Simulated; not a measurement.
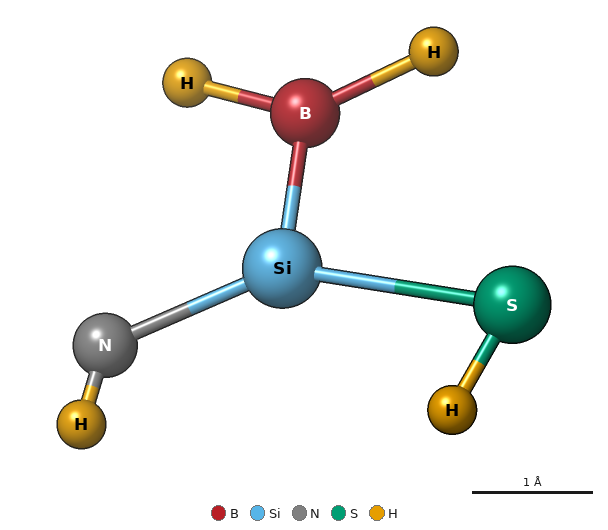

The picture shows the input geometry.

The calculation was set up as follows.

```yaml
crystal:
  periodic: [false, false, false]
  atoms:
    - {symbol: B, position_ang: [-0.657141, 1.051747, -0.145512]}
    - {symbol: Si, position_ang: [0.159839, -0.079620, 0.060029]}
    - {symbol: N, position_ang: [1.616446, 0.253697, 0.742168]}
    - {symbol: S, position_ang: [-1.141656, -1.616525, -0.719943]}
    - {symbol: H, position_ang: [-1.727974, 0.837558, -0.682501]}
    - {symbol: H, position_ang: [-0.053136, 1.950938, 0.279120]}
    - {symbol: H, position_ang: [2.111956, -0.260460, 0.881281]}
    - {symbol: H, position_ang: [-0.308335, -2.137336, -0.414643]}
basis:
  gaussian: {orbitals: def2-SVP}
hamiltonian: {xc: pbe, dispersion: d4}
relax: {f_tol: 0.03, max_steps: 250}
```

It was started with:

```sh
dft run in.yaml --threads 2 --pin off --events-out ev --progress --plain --max-ram 4352MiB
```

Output (its end):

```
959 factors; their error is unknown
mean field -20924.06794006 eV, -768.9453139546 hartree, gradient 7.3e-6 eV, S^2 0.000000; 1 other end points of the search recorded, 0 dependent functions left out
the calculation of the forces begins
reference -20924.06797466 eV, -768.9453152262 hartree; 23, 23 occupied and 61, 61 virtual orbitals, 959 factors
Total energy: -20924.26043399 eV, -768.9523879761 hartree
Atom 0 at    -0.906702     1.527161    -0.190636 Å, force     0.007118    -0.003200     0.003190 eV/Å
Atom 1 at     0.180767    -0.123442     0.063662 Å, force    -0.002060     0.002870    -0.001221 eV/Å
Atom 2 at     1.667019    -0.003064     0.736630 Å, force     0.000245    -0.004412    -0.002057 eV/Å
Atom 3 at    -0.871133    -1.875904    -0.642697 Å, force    -0.000054    -0.000854    -0.000006 eV/Å
Atom 4 at    -2.013719     1.483869    -0.686346 Å, force    -0.003375     0.001634    -0.001363 eV/Å
Atom 5 at    -0.430262     2.583861     0.164968 Å, force    -0.001747     0.001329    -0.000287 eV/Å
Atom 6 at     2.250014    -0.840895     0.877740 Å, force    -0.000150     0.003996     0.001914 eV/Å
Atom 7 at     0.124016    -2.751587    -0.323320 Å, force     0.000023    -0.001362    -0.000171 eV/Å
Dipole moment:    -0.077776    -0.258958    -0.070135 e Å
```

A run of the calculation behind this (8 atoms in its input) took 21 s (wall time) on 2 threads of Arm Neoverse V2. The host was shared, and the program was a development build.
